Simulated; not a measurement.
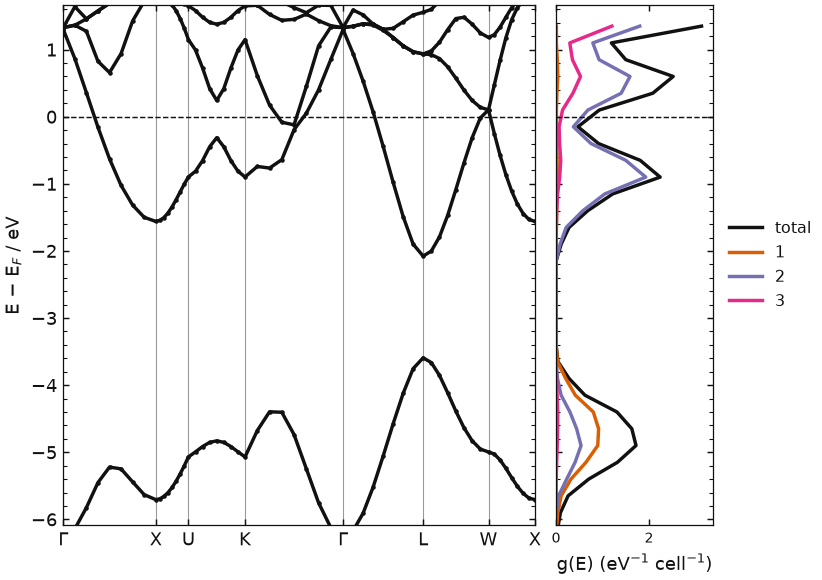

Band structure and density of states. Energies are counted from the Fermi level. The path runs straight from each named point to the next. The partial curves are projected on Löwdin-orthogonalised atomic shells.

The material is LaH, space group Fm-3m, 2 atoms in the cell.

DFT with r2SCAN, PAW plane waves, no spin polarisation, 11×11×11 k mesh, 500 eV cutoff, Fermi-Dirac smearing of 0.1 eV.

Question: Assign each number in the legend. The candidates: H 1s, La 4f, La 5d.

Answer: 1 is H 1s; 2 is La 5d; 3 is La 4f.

Question: Metal, semiconductor or insulator?

Answer: A metal: 2 bands cross the Fermi level along this path.

The structure was built from a prototype or by substitution, so it need not be a known phase.

The run behind this (2 atoms in its input) took 16 s on one thread (processor not recorded). The program was a development build.
